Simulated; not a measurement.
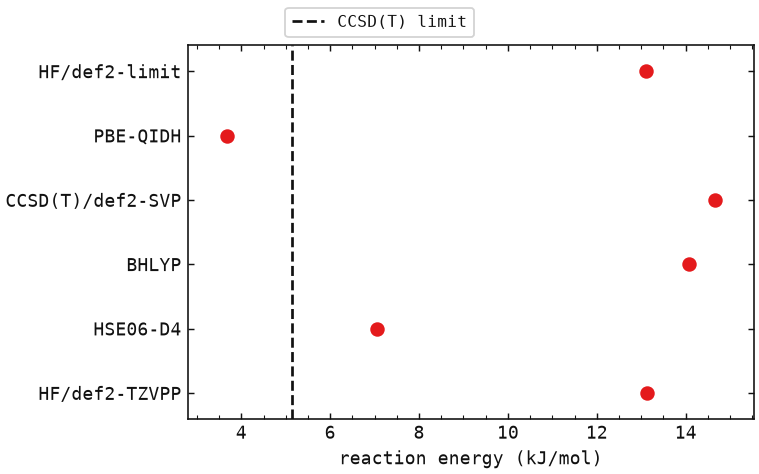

Electronic reaction energy of ZrNH₂Cl₂F ([NH2][Zr]([F])([Cl])[Cl]) + HI (I) → ZrNH₂IClF ([NH2][Zr]([F])([Cl])[I]) + HCl (Cl) (SMILES in brackets) at several levels (functionals in def2-TZVPP unless a basis is named), isolated molecules at PBE0-D4 triple-zeta geometries, minima by their frequencies, no zero-point or thermal terms. The line is frozen-core CCSD(T) at the basis limit (MP2 extrapolated from triple and quadruple zeta, plus CCSD(T) less MP2 in a smaller set). PBE-QIDH holds a correlation term that converges slowly with the basis, so part of the distance to the limit is basis error. No dispersion term is added to PBE-QIDH and BHLYP. The distance of CCSD(T)/def2-SVP to the limit includes basis error. Core potentials past Kr.

### Which level comes closest to the line (CCSD(T) limit), and which misses most?

Closest PBE-QIDH (3.7 kJ/mol), against 5.1 kJ/mol; farthest CCSD(T)/def2-SVP (14.7 kJ/mol).

### What do zero-point energy and temperature add?

Zero-point change 2.8 kJ/mol; at 298.15 K and 1 bar the CCSD(T) limit plus thermal terms gives an enthalpy of reaction of 8.6 and a free energy of 9.1 kJ/mol (harmonic PBE0-D4 modes, ideal gas).

Note: outer-core shells are correlated without core-valence functions, which makes the correlated values less sure; spin-orbit coupling is left out, and with I it can shift these values.
